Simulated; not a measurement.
# Calculations on C2H3O2

### Relaxation

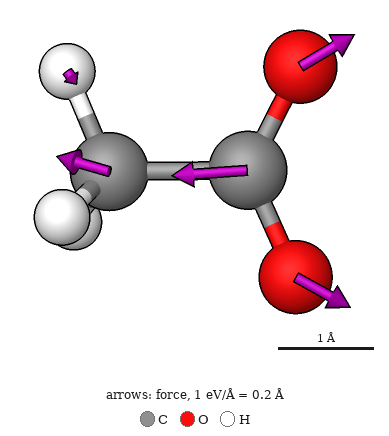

Starting geometry of C₂H₃O₂ (multiplicity 2) with the computed forces as purple arrows. The picture is a ball-and-stick view, seen face on.

The run was meant to prepare an end point of a later path (torsion) calculation, from a guessed geometry; whether the relaxed structure still is that end point isn't judged here.

Computed with an electronic-structure code, UKS PBE/def2-SVP.

Input
```yaml
crystal:
  periodic: [false, false, false]
  atoms:
    - { symbol: C, position_ang: [-0.1577, 0.5367, -0.1517] }
    - { symbol: C, position_ang: [0.2568, -0.8171, 0.2105] }
    - { symbol: O, position_ang: [1.0707, -0.8548, 1.1371] }
    - { symbol: O, position_ang: [-0.1768, -1.7416, -0.4644] }
    - { symbol: H, position_ang: [-0.9312, 0.5458, -0.9985] }
    - { symbol: H, position_ang: [-0.6764, 1.0756, 0.6997] }
    - { symbol: H, position_ang: [0.6758, 1.1873, -0.4784] }
magnetization:
  spin_polarized: true
  initial_magnetization: 1
basis:
  gaussian: { orbitals: def2-SVP }
hamiltonian:
  xc: pbe
relax:
  f_tol: 0.015
  max_steps: 40
```

Run as
```bash
dft run input.yaml --threads 1 --pin off --max-ram 2048MiB --backend cpu --events-out ev --progress --plain --runs-dir out
```

Question: Is this structure relaxed? If not, where do the atoms go?

Answer: It isn't relaxed: the largest force vector, on C2, is 4.07 eV/Å. The final displacements follow the starting forces only in part (cosine between the two patterns 0.64). O3 moves most after the best rigid fit: 0.14 Å. Largest moves by element: O 0.14 Å, C 0.09 Å, H 0.04 Å. Near-neighbour distances that change, for instance: C2–O4 1.224 → 1.266 Å, C1–H5 1.147 → 1.107 Å, C1–C2 1.461 → 1.497 Å, C2–O3 1.234 → 1.267 Å. Bond angles that change, for instance: O3–C2–O4 128.7° → 112.6°, C1–C2–O3 113.7° → 123.6°, C1–C2–O4 117.6° → 123.7°. After 6 geometry steps the energy has fallen by 0.525 eV. Largest force component: 3.9 eV/Å at the start, 0.0034 eV/Å at the end.

### Relaxation

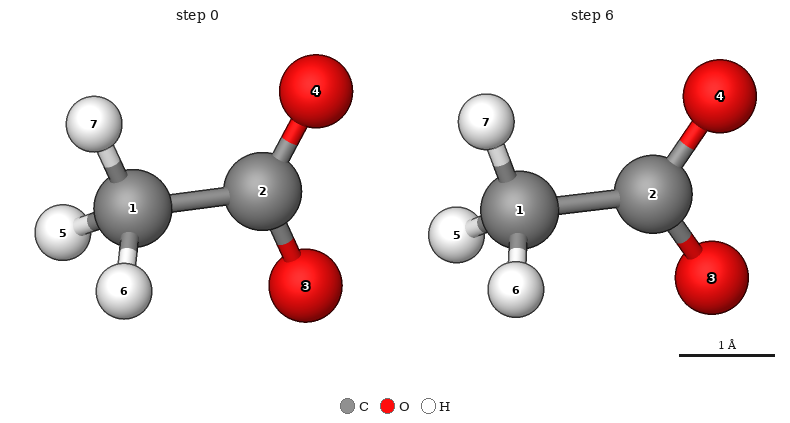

The structure of C₂H₃O₂ (multiplicity 2) before (left) and after (right) a relaxation, at one scale.

The picture is a ball-and-stick view, seen at a tilt.

The run was meant to prepare an end point of a later path (torsion) calculation, from a guessed geometry; whether the relaxed structure still is that end point isn't judged here.

The calculation used an electronic-structure code, UKS PBE/def2-SVP.

Input file:
```yaml
crystal:
  periodic: [false, false, false]
  atoms:
    - { symbol: C, position_ang: [-0.1577, 0.5367, -0.1517] }
    - { symbol: C, position_ang: [0.2568, -0.8171, 0.2105] }
    - { symbol: O, position_ang: [-0.67465, -1.53955, 0.57506] }
    - { symbol: O, position_ang: [1.45434, -1.06885, 0.18349] }
    - { symbol: H, position_ang: [-0.9312, 0.5458, -0.9985] }
    - { symbol: H, position_ang: [-0.6764, 1.0756, 0.6997] }
    - { symbol: H, position_ang: [0.6758, 1.1873, -0.4784] }
magnetization:
  spin_polarized: true
  initial_magnetization: 1
basis:
  gaussian: { orbitals: def2-SVP }
hamiltonian:
  xc: pbe
relax:
  f_tol: 0.015
  max_steps: 40
```

Run as
```bash
dft run input.yaml --threads 1 --pin off --max-ram 2048MiB --backend cpu --events-out ev --progress --plain --runs-dir out
```

> Summarise the run.

After 6 geometry steps the energy has fallen by 12.2 kcal/mol. The largest force component goes from 3.9 to 0.0032 eV/Å. O3 moves most after the best rigid fit: 0.16 Å. Largest moves by element: O 0.16 Å, C 0.09 Å, H 0.05 Å. Some distances before and after: C2–O4 1.224 → 1.266 Å, C1–H5 1.147 → 1.108 Å, C1–C2 1.461 → 1.497 Å, C2–O3 1.234 → 1.267 Å. Bond angles that change, for instance: O3–C2–O4 128.7° → 112.6°, C1–C2–O3 113.7° → 123.6°, C1–C2–O4 117.6° → 123.8°. The run took about 29 core-seconds on a shared host.

### Path

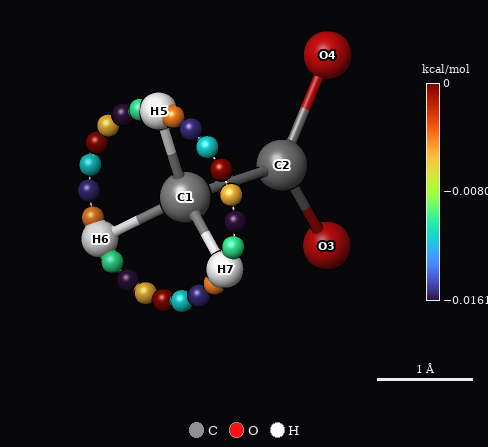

A nudged-elastic-band calculation for C$_{2}$H$_{3}$O$_{2}$ (multiplicity 2). Images are numbered from 0 (start) to 8 (end). The start is drawn whole; smaller spheres mark the moving atoms (H) in the later images, joined by lines and coloured by the energy of the image relative to the start. A ball-and-stick model, seen from a free direction.

All numbers below come from UKS PBE/def2-SVP. Set-up: 7 movable images; climbing image; force threshold 0.03 eV/Å; iteration limit 54; starting path through a guess of the saddle point.

> What moves, how far, and at what cost in energy?

The motion is a rotation about the C1–C2 bond by about 125°. No bond forms or breaks between the ends. No barrier shows: the energy is highest at the start, and the end lies 0.00 kcal/mol below the start. The band converged in 8 iterations. The largest component of the band force went from 8.6 to 0.024 eV/Å.

The run took of the order of 3 core-minutes on a shared host.
